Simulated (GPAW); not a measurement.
# Al2Cu (I4/mmm): the Cu K absorption edge

What does one-electron theory with a core hole give for the Cu K edge of Al2Cu (I4/mmm)?

Main program and level: GPAW 26.7.0; X-ray absorption from dipole matrix elements to empty bands, plane-wave PAW LDA.

**1. The structure**

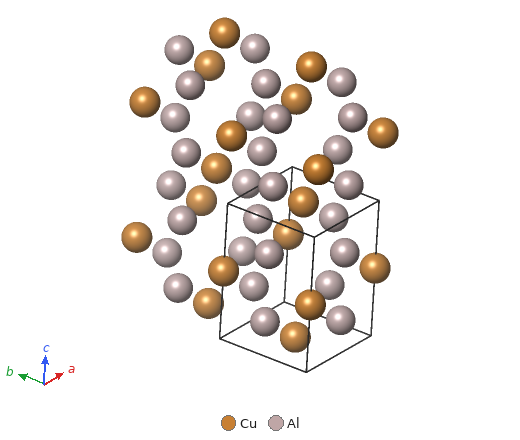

The starting structure, seen from a free direction (copper orange, aluminium light grey). 1×2×2 cells are drawn. This picture shows the conventional cell, with its axes. Some periodic images of atoms are drawn too.

**2. Ground state of the crystal**

The ground state comes first: it tells whether the system has a gap, which decides how the excited electron is treated.

scf.py

```python
import numpy as np
from ase import Atoms
from ase.parallel import parprint, paropen
from gpaw import GPAW, PW, FermiDirac, Mixer, MixerDif, setup_paths
from gpaw.test import gen
setup_paths.insert(0, '.')
gen('Cu', name='nch1s', xcname='LDA', corehole=(1, 0, 0), write_xml=True)
from gpaw.mpi import world
world.barrier()

atoms = Atoms('CuAl2',
    cell=[[-2.0303375, 2.0303375, 2.851094],
     [2.0303375, -2.0303375, 2.851094],
     [2.0303375, 2.0303375, -2.851094]],
    scaled_positions=[[0.5, 0.5, 0],
     [0.25, 0.75, 0.5],
     [0.75, 0.25, 0.5]],
    pbc=True)
atoms.calc = calc = GPAW(legacy_gpaw=True, mode=PW(430, force_complex_dtype=True), xc='LDA', setups={0: 'nch1s'},
    kpts={'size': (9, 9, 9), 'gamma': True}, occupations=FermiDirac(0.05),
    charge=0, mixer=Mixer(0.1, 5, 50), maxiter=150,
    convergence={'density': 0.0001, 'eigenstates': 1e-6}, txt='scf.txt')
energy = atoms.get_potential_energy() + calc.get_reference_energy()
ef = calc.get_fermi_level()
out = dict(energy=energy, fermi=ef, forces=atoms.get_forces().tolist())
parprint(f'all-electron energy {energy:.4f} eV, Fermi level {ef:.4f} eV')
ev = np.array([[calc.get_eigenvalues(k, s) for k in range(len(calc.get_ibz_k_points()))] for s in range(calc.get_number_of_spins())])
out['homo'], out['lumo'], out['counts'] = ev[ev < ef].max(), ev[ev > ef].min(), sorted(set((ev < ef).sum((0, 2)).tolist()))
out['filled'] = (ev[:, 0] < ef).sum(1).tolist()
import json
with paropen('out.json', 'w') as f:
    json.dump(out, f)
```

The run is started by

```sh
$ OMP_NUM_THREADS=1 mpirun -n 4 gpaw python scf.py
```

Numbers of over 12 decimals in the logs are rounded to 6 here.

What it wrote:

```text
Input parameters:
  convergence: {density: 0.0001,
                eigenstates: 1e-06}
  kpts: {gamma: True,
         size: (9, 9, 9)}
  maxiter: 150
  mixer: {backend: pulay,
          beta: 0.1,
          method: separate,
          nmaxold: 5,
          weight: 50}
  mode: {ecut: 430.0,
         force_complex_dtype: True,
         name: pw}
  occupations: {fixmagmom: False,
                name: fermi-dirac,
                width: 0.05}
  setups: {0: nch1s}

Initialize ...

[... PAW data sets ...]

Reference energy: -58107.939667  # eV

Spin-paired calculation

[... convergence settings ...]
Symmetries present (total): 16
  [... symmetry matrices ...]

729 k-points: 9 x 9 x 9 Monkhorst-Pack grid
75 k-points in the irreducible part of the Brillouin zone
       k-points in crystal coordinates                weights
   0:     0.00000000    0.00000000    0.00000000          1/729
   1:     0.11111111   -0.11111111    0.00000000          4/729
   2:     0.11111111   -0.11111111    0.11111111          4/729
   3:     0.11111111    0.00000000    0.00000000          8/729
   4:     0.11111111    0.11111111   -0.11111111          2/729
   5:     0.22222222   -0.22222222    0.00000000          4/729
   6:     0.22222222   -0.22222222    0.11111111          8/729
   7:     0.22222222   -0.22222222    0.22222222          4/729
   8:     0.22222222   -0.11111111    0.00000000         16/729
   9:     0.22222222   -0.11111111    0.11111111          8/729
          ...
  74:     0.44444444    0.44444444    0.44444444          8/729

Wave functions: Plane wave expansion
  Cutoff energy: 430.000 eV
  Number of coefficients (min, max): 937, 966
  Pulay-stress correction: 0.000000 eV/Ang^3 (de/decut=0.000000)
  Using FFTW library
  Wavefunction extrapolation:
    Improved wavefunction reuse through dual PAW basis

Occupation numbers: Fermi-Dirac:
  width: 0.0500  # eV

Eigensolver
   Davidson(niter=2)

Densities:
  Coarse grid: 20*20*20 grid
  Fine grid: 40*40*40 grid
  Total Charge: 0.000000

Density mixing:
  Method: separate
  Backend: pulay
  Linear mixing parameter: 0.1
  old densities: 5
  Width of damping distribution: 1.1
  Damping of long wavelength oscillations: 50

[... Hamiltonian set-up ...]
Number of atoms: 3
Number of atomic orbitals: 17
Number of bands in calculation: 15
Number of valence electrons: 17
Bands to converge: occupied

... initialized

Initializing position-dependent things.

Density initialized from atomic densities
Creating initial wave functions:
  15 bands from LCAO basis set

       Cu
         Al
            Al

Atomic positions and initial magnetic moments

Positions:
   0 Cu     0.000000    0.000000    2.851094    ( 0.0000,  0.0000,  0.0000)
   1 Al     2.030337    0.000000    1.425547    ( 0.0000,  0.0000,  0.0000)
   2 Al     0.000000    2.030337    1.425547    ( 0.0000,  0.0000,  0.0000)

Unit cell:
           periodic     x           y           z      points  spacing
  1. axis:    yes   -2.030337    2.030337    2.851094    20     0.1654
  2. axis:    yes    2.030337   -2.030337    2.851094    20     0.1654
  3. axis:    yes    2.030337    2.030337   -2.851094    20     0.1436

  Lengths:   4.046391   4.046391   4.046391
  Angles:  119.766311 119.766311  90.405241

Effective grid spacing dv^(1/3) = 0.1805

iter:   1   -16.237637
iter:   2   -13.878951   -0.93  -0.95
iter:   3   -13.673122   -1.41  -1.12
iter:   4   -13.608934   -1.93  -1.22
iter:   5   -13.574049   -2.24  -1.61
iter:   6   -13.629068   -2.05  -2.04
iter:   7   -13.571372   -1.81  -1.96
iter:   8   -13.569765   -4.07  -2.60
iter:   9   -13.578824   -2.52  -2.67
iter:  10   -13.568236   -2.86  -2.37
iter:  11   -13.568073   -4.92  -3.30
iter:  12   -13.568077c  -5.70  -4.12c
iter:  13   -13.568077c  -7.23c -3.97
iter:  14   -13.568072c  -6.15c -3.98
iter:  15   -13.568072c  -7.86c -5.02c

Converged after 15 iterations.

Dipole moment: (-0.000000, -0.000000, 0.000000) |e|*Ang

Energy contributions relative to reference atoms: (reference = -58107.939667)

Kinetic:         -8.258014
Potential:       +8.298235
External:        +0.000000
XC:             -13.725618
Entropy (-ST):   -0.012924
Local:           +0.123787
SIC:             +0.000000
--------------------------
Free energy:    -13.574534
Extrapolated:   -13.568072

Showing only first 2 kpts
 Kpt  Band  Eigenvalues  Occupancy
  0     6      9.35354    0.00000
  0     7      9.35354    0.00000
  0     8      9.36368    0.00000
  0     9      9.40567    0.00000

  1     6      7.61655    0.00000
  1     7      7.67584    0.00000
  1     8      8.49720    0.00000
  1     9      8.56602    0.00000

Fermi level: 6.43684

No gap
No difference between direct/indirect transitions

Forces in eV/Ang:
  0 Cu    0.00000    0.00000    0.00000
  1 Al    0.00000    0.00000    0.00000
  2 Al    0.00000    0.00000    0.00000
Scalar-relativistic atomic LDA calculation for Cu (Copper, Z=29)
Core hole in 1s state (1s occupation: 2.0)
600 radial gridpoints.
|------------------------------------------------|
|------------------------------------------------|
[... the atom generator's iteration count ...]

Energy contributions:
-------------------------
Kinetic:    +1675.285700
XC:           -64.895881
Potential:  -3262.312180
-------------------------
Total:      -1651.922361

state      eigenvalue         ekin         rmax
-----------------------------------------------
1s^2.0 :  -324.467727   418.664247        0.034
2s^2.0 :   -38.956231    78.634526        0.197
2p^6.0 :   -33.679353    76.825479        0.158
3s^2.0 :    -4.193271    17.288793        0.614
3p^6.0 :    -2.647366    15.189343        0.619
3d^10.0:    -0.195673     9.285239        0.600
4s^1.0 :    -0.178486     1.169252        2.257
4p^0.0 :    -0.028757     0.396770        3.504
-----------------------------------------------
(units: Bohr and Hartree)

Generating PAW setup
Kinetic energy of the core from tauc = 1596.294566
Cutoffs:
rc(s)=2.200
rc(p)=2.200
rc(d)=2.000
rc(vbar)=1.800
rc(comp)=2.000
rc(nct)=2.200

Kinetic energy of the core states: 1581.264061
Charge: 0.0
Core electrons: 18.0
Valence electrons: 11.0
Pseudo-core charge: 0.387458
Shape function alpha=2.500
Pseudo-electron charge 4.216968
state    eigenvalue         norm
--------------------------------
4s(1) :    -0.178486     1.057125
*s    :     0.821514
4p(0) :    -0.028757     1.001617
*p    :     0.971243
3d(10):    -0.195673     0.277238
*d    :     0.804327
--------------------------------

Diagonalizing with gridspacing h=0.050

state   all-electron     PAW
-------------------------------
4s:      -0.178486    -0.178572
4p:      -0.028757    -0.028678
3d:      -0.195673    -0.196155
*f:                    0.071609
-------------------------------
all-electron energy -58121.5077 eV, Fermi level 6.4368 eV
```

Wall time 8.7 s (4 MPI ranks of Intel Xeon Platinum 8488C (Sapphire Rapids), shared host); peak memory 0.17 GiB; 33 s of CPU time.

The mesh shows no gap, so the system is treated as a metal and the core electron is put at the Fermi level (neutral cell).

**3. Spectrum without a core hole, Cu atom 1**

Without a hole the spectrum is the empty density of states of the right symmetry on the absorber, weighted by matrix elements. It needs only the small cell and serves as the baseline. The data set with a hole of occupation 0 only carries the core orbital.

The absorber has 8 Al at 2.48 Å (cubic, site symmetry 4/mmm).

xas.py

```python
import numpy as np
from ase import Atoms
from ase.parallel import parprint, paropen
from gpaw import GPAW, PW, FermiDirac, Mixer, MixerDif, setup_paths
from gpaw.test import gen
setup_paths.insert(0, '.')
gen('Cu', name='nch1s', xcname='LDA', corehole=(1, 0, 0), write_xml=True)
from gpaw.mpi import world
world.barrier()

atoms = Atoms('CuAl2',
    cell=[[-2.0303375, 2.0303375, 2.851094],
     [2.0303375, -2.0303375, 2.851094],
     [2.0303375, 2.0303375, -2.851094]],
    scaled_positions=[[0.5, 0.5, 0],
     [0.25, 0.75, 0.5],
     [0.75, 0.25, 0.5]],
    pbc=True)
atoms.calc = calc = GPAW(legacy_gpaw=True, mode=PW(430, force_complex_dtype=True), xc='LDA', setups={0: 'nch1s'},
    kpts={'size': (12, 12, 12), 'gamma': True}, occupations=FermiDirac(0.1),
    charge=0, mixer=Mixer(0.1, 5, 50), maxiter=150,
    convergence={'density': 0.0001, 'eigenstates': 1e-6}, txt='scf.txt')
energy = atoms.get_potential_energy() + calc.get_reference_energy()
ef = calc.get_fermi_level()
out = dict(energy=energy, fermi=ef, forces=atoms.get_forces().tolist())
parprint(f'all-electron energy {energy:.4f} eV, Fermi level {ef:.4f} eV')
ev = np.array([[calc.get_eigenvalues(k, s) for k in range(len(calc.get_ibz_k_points()))] for s in range(calc.get_number_of_spins())])
out['homo'], out['lumo'], out['counts'] = ev[ev < ef].max(), ev[ev > ef].min(), sorted(set((ev < ef).sum((0, 2)).tolist()))
out['filled'] = (ev[:, 0] < ef).sum(1).tolist()

from ase.units import Ha
from gpaw.xas import dipole_matrix_elements
nb = int(calc.get_number_of_electrons() / 2) + 31
top = nb
nscf = calc.fixed_density(kpts={'size': (9, 9, 9), 'gamma': True},
    convergence={'eigenstates': 1.0}, txt='nscf.txt')
nscf.diagonalize_full_hamiltonian(nbands=nb)
cell = atoms.cell.array
ops = [cell.T @ U.T @ np.linalg.inv(cell.T) for U in nscf.wfs.kd.symmetry.op_scc]
E = np.arange(-25, 34, 0.1)
fwhm = np.interp(E, [4, 25], [1.55, 3.5])
Y, X, zero, highest = 0, 0, 1e9, 1e9
for spin in range(nscf.get_number_of_spins()):
    wfs = nscf.wfs
    mine = wfs.bd.get_slice()  # this rank's bands
    A = dipole_matrix_elements(wfs.setups[0])
    eps = np.zeros((wfs.kd.nibzkpts, nb))
    d = np.zeros((3, A.shape[1], wfs.kd.nibzkpts, nb), complex)
    for kpt in wfs.kpt_u:
        if kpt.s == spin and 0 in kpt.P_ani:
            eps[kpt.k, mine] = kpt.eps_n * Ha
            d[:, :, kpt.k, mine] = (kpt.weight * wfs.nspins / 2) ** 0.5 * np.inner(A, kpt.P_ani[0])
    world.sum(eps)
    world.sum(d)
    T = np.einsum('amkn,bmkn->abkn', d, d.conj()).real
    T = sum(np.einsum('ai,ijkn,bj->abkn', R, T, R) for R in ops) / len(ops)
    empty = eps > ef
    zero, highest = min(zero, eps[empty].min()), min(highest, eps[:, top - 1].min())
    lines = [(eps, T, empty)] if spin == 0 else lines + [(eps, T, empty)]
for eps, T, empty in lines:
    f = np.einsum('aakn->akn', T).reshape(3, -1)
    x = eps.ravel() - zero
    w = np.interp(x, E, fwhm) / 2.35482
    g = np.exp(-0.5 * ((E[:, None] - x) / w) ** 2) / (w * (2 * np.pi) ** 0.5)
    Y = Y + (f * empty.ravel()) @ g.T
    X = X + (f * ~empty.ravel()) @ g.T
out.update(E=E.round(2).tolist(), xas=Y.tolist(), xes=X.tolist(), zero=zero, valid=highest - zero, nk=len(eps), nb=nb)
for i in range(0, len(E), 10):
    parprint(f'{E[i]:7.2f}', *(f'{v:10.3e}' for v in Y[:, i]))
import json
with paropen('out.json', 'w') as f:
    json.dump(out, f)
```

The run is started by

```sh
$ OMP_NUM_THREADS=1 mpirun -n 4 gpaw python xas.py
```

What it wrote:

```text
Input parameters:
  convergence: {density: 0.0001,
                eigenstates: 1e-06}
  kpts: {gamma: True,
         size: (12, 12, 12)}
  maxiter: 150
  mixer: {backend: pulay,
          beta: 0.1,
          method: separate,
          nmaxold: 5,
          weight: 50}
  mode: {ecut: 430.0,
         force_complex_dtype: True,
         name: pw}
  occupations: {fixmagmom: False,
                name: fermi-dirac,
[...]
*d    :     0.804327
--------------------------------

Diagonalizing with gridspacing h=0.050

state   all-electron     PAW
-------------------------------
4s:      -0.178486    -0.178572
4p:      -0.028757    -0.028678
3d:      -0.195673    -0.196155
*f:                    0.071609
-------------------------------
all-electron energy -58121.5194 eV, Fermi level 6.4486 eV
[...]
32.00  1.562e-07  1.562e-07  1.591e-07
  33.00  1.266e-07  1.266e-07  1.275e-07
[key lines of the parts left out:]
Converged after 14 iterations.
Dipole moment: (-0.000000, -0.000000, 0.000000) |e|*Ang
Free energy:    -13.594059
Fermi level: 6.44863
```

It took 37 s on 4 MPI ranks; peak memory 0.32 GiB.

The Cu K spectrum, Cu atom 1, no core hole (energy from the lowest empty level; intensity scaled to a mean of 1 over the first 20 eV; polarised curves are means over the symmetry-equivalent atoms):

| E (eV) | isotropic | ε ⊥ c | ε ∥ c |
| --- | --- | --- | --- |
| -2.0 | 0.00 | 0.00 | 0.00 |
| -0.5 | 0.21 | 0.19 | 0.23 |
| 1.0 | 0.64 | 0.63 | 0.66 |
| 2.5 | 0.48 | 0.48 | 0.48 |
| 4.0 | 0.62 | 0.62 | 0.62 |
| 5.5 | 0.71 | 0.72 | 0.71 |
| 7.0 | 0.91 | 0.92 | 0.91 |
| 8.5 | 1.09 | 1.10 | 1.09 |
| 10.0 | 1.19 | 1.20 | 1.19 |
| 11.5 | 1.09 | 1.08 | 1.10 |
| 13.0 | 1.05 | 1.04 | 1.07 |
| 14.5 | 1.06 | 1.06 | 1.06 |
| 16.0 | 1.24 | 1.24 | 1.24 |
| 17.5 | 1.45 | 1.45 | 1.45 |
| 19.0 | 1.50 | 1.50 | 1.51 |
| 20.5 | 1.45 | 1.45 | 1.44 |
| 22.0 | 1.51 | 1.51 | 1.50 |
| 23.5 | 1.56 | 1.56 | 1.56 |
| 25.0 | 1.76 | 1.76 | 1.75 |
| 26.5 | 2.15 | 2.16 | 2.13 |
| 28.0 | 2.24 | 2.23 | 2.24 |
| 29.5 | 1.82 | 1.80 | 1.85 |
| 31.0 | 1.34 | 1.33 | 1.37 |

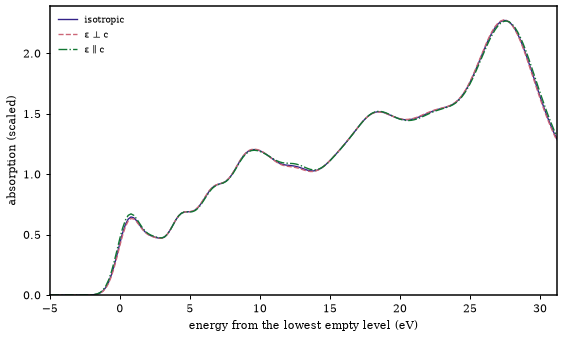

The Cu K edge, Cu atom 1, no core hole: main maxima at 9.6, 18.4 and 27.4 eV.

Main maxima below 30 eV (height): 0.8 eV (0.65), 9.6 eV (1.20), 18.4 eV (1.52) and 27.4 eV (2.27). A K edge sees empty p states on the absorber.

The same matrix elements for filled bands give the Cu K emission of Cu atom 1 (ground-state approximation; energy from the lowest empty level, largest value 1):

| E (eV) | emission |
| --- | --- |
| -24.0 | 0.00 |
| -22.5 | 0.00 |
| -21.0 | 0.00 |
| -19.5 | 0.00 |
| -18.0 | 0.00 |
| -16.5 | 0.00 |
| -15.0 | 0.00 |
| -13.5 | 0.00 |
| -12.0 | 0.00 |
| -10.5 | 0.00 |
| -9.0 | 0.05 |
| -7.5 | 0.13 |
| -6.0 | 0.34 |
| -4.5 | 0.28 |
| -3.0 | 0.56 |
| -1.5 | 0.99 |
| 0.0 | 0.55 |
| 1.5 | 0.02 |
| 3.0 | 0.00 |

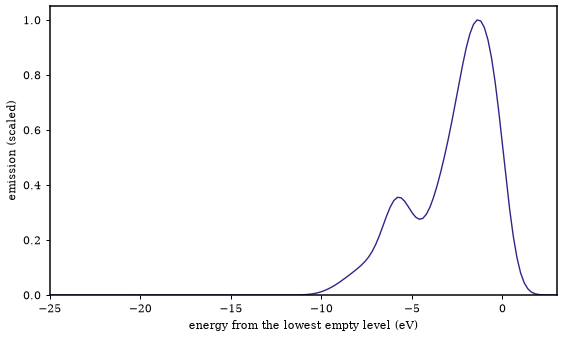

X-ray emission from the filled bands.

Emission maxima: -5.8 eV (0.36) and -1.4 eV (1.00).

**4. Reference energy of the supercell**

The photon energy needs a difference of total energies, so the cell and mesh of the coming hole run are first run without a hole.

scf.py: that of step 2 with these lines changed.

```diff
@@ -10,12 +10,21 @@
 
-atoms = Atoms('CuAl2',
-    cell=[[-2.0303375, 2.0303375, 2.851094],
-     [2.0303375, -2.0303375, 2.851094],
-     [2.0303375, 2.0303375, -2.851094]],
-    scaled_positions=[[0.5, 0.5, 0],
+atoms = Atoms('Cu4Al8',
+    cell=[[4.060675, -4.060675, 0],
+     [-4.060675, -4.060675, 0],
+     [-4.060675, 0, -5.702188]],
+    scaled_positions=[[0.75, 0.25, 0.5],
      [0.25, 0.75, 0.5],
-     [0.75, 0.25, 0.5]],
+     [0, 0.5, 0],
+     [0.5, 0, 0],
+     [0.125, 0.875, 0.75],
+     [0.625, 0.375, 0.75],
+     [0.375, 0.125, 0.25],
+     [0.875, 0.625, 0.25],
+     [0.625, 0.875, 0.75],
+     [0.125, 0.375, 0.75],
+     [0.875, 0.125, 0.25],
+     [0.375, 0.625, 0.25]],
     pbc=True)
 atoms.calc = calc = GPAW(legacy_gpaw=True, mode=PW(430, force_complex_dtype=True), xc='LDA', setups={0: 'nch1s'},
-    kpts={'size': (9, 9, 9), 'gamma': True}, occupations=FermiDirac(0.05),
+    kpts={'size': (5, 5, 5), 'gamma': True}, occupations=FermiDirac(0.1),
     charge=0, mixer=Mixer(0.1, 5, 50), maxiter=150,
```

The run is started by

```sh
$ OMP_NUM_THREADS=1 mpirun -n 4 gpaw python scf.py
```

What it wrote:

```text
Input parameters:
  convergence: {density: 0.0001,
                eigenstates: 1e-06}
  kpts: {gamma: True,
         size: (5, 5, 5)}
  maxiter: 150
  mixer: {backend: pulay,
          beta: 0.1,
          method: separate,
          nmaxold: 5,
          weight: 50}
  mode: {ecut: 430.0,
         force_complex_dtype: True,
         name: pw}
  occupations: {fixmagmom: False,
                name: fermi-dirac,
[...]
warnings.warn(
<dir> UserWarning: Using symmetrized grid: (35,35,35).

  warnings.warn('Using symmetrized grid: ({},{},{}).\n'.format(*N_c))
<dir> UserWarning: Using symmetrized grid: (35,35,35).

  warnings.warn('Using symmetrized grid: ({},{},{}).\n'.format(*N_c))
<dir> UserWarning: Using symmetrized grid: (35,35,35).

  warnings.warn('Using symmetrized grid: ({},{},{}).\n'.format(*N_c))
all-electron energy -232486.0482 eV, Fermi level 6.3747 eV
[key lines of the parts left out:]
Converged after 12 iterations.
Dipole moment: (-0.000000, 0.000000, 0.000000) |e|*Ang
Free energy:    -54.357274
Fermi level: 6.37474
```

Elapsed: 24 s, on 4 MPI ranks; peak memory 0.28 GiB.

Reference energy: -232486.048 eV with the cores included.

(Part 1 of 3 ends here.)

[Banner, clock and machine lines of the logs are left out without a mark of their own.]

[Logs are printed without paths, hosts, clocks, repeated set-up lines and the standing remarks that a program may print on its own settings, such as how far it seeks lower states.]

[Hosts, paths, dates, database ids (printed as entryN), source tags and the programs' standing remarks are cut or masked in the printed files.]

[Lists of maxima count a maximum above −3 eV only where it reaches 4 % of the highest in the window and stands out from its surroundings by 2 % of it (1.5 % where it reaches 55 %); shoulders and weaker maxima are passed over, and of the rest the first, up to two pre-edge ones and the few strongest are named.]
